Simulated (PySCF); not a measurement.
# AlO (charge −1): what the fields show

```xyz
2

Al    0.0000    0.0000   -0.6104
O     0.0000    0.0000    1.0296
```

Method: PySCF 2.14.0, PBE0/def2-TZVPPD, non-relativistic Hamiltonian with scalar-relativistic core potentials where named, at a bond length of 1.640 Å.

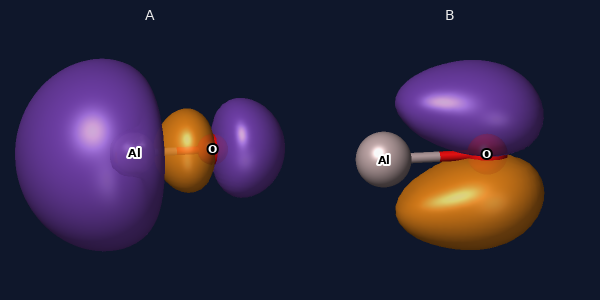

Figure 1. Two frontier orbitals, each drawn at the value that holds 80 % of its norm (orange and purple are the two phases), in no order; of a degenerate pair one member is drawn.

Name the orbitals and rank them from lowest to highest energy.

Answer. Orbital B: π, occupied, −1.50 eV; mainly on O (85 %).
Orbital A: σ, occupied, −0.61 eV; mainly on Al (70 %).

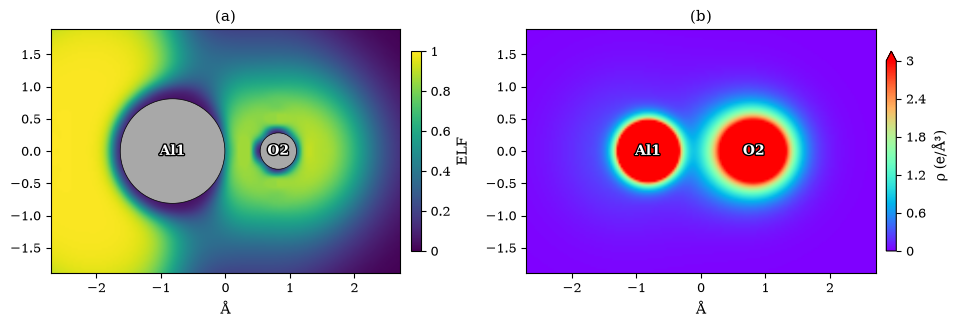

Figure 2. (a) electron localisation function; (b) total electron density on a plane that holds the molecular axis. Grey discs cover the atomic cores in the ELF map.

Interpret the plot.

Answer. The section cuts through Al and O sites.
Al–O (1.64 Å): ρ is about 1.1 e/Å³ halfway; the ELF peaks at about 0.85 in the valence shell of O, 0.6 Å from its nucleus, and is about 0.45 at the midpoint.
The ELF also peaks beside O2, away from the bonds: lone-pair regions.

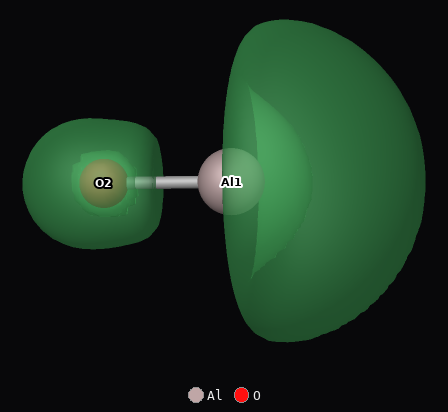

Figure 3. Isosurface of the ELF at 0.75 (green), seen from one side. Only the valence region is drawn (cores and ρ < 0.01 e/Å³ removed).

What do the ELF domains correspond to?

Answer. At this value the surface marks out one lobe on Al, pointing away from the bonds (lone pairs) and one region wrapped around O (its valence shell).
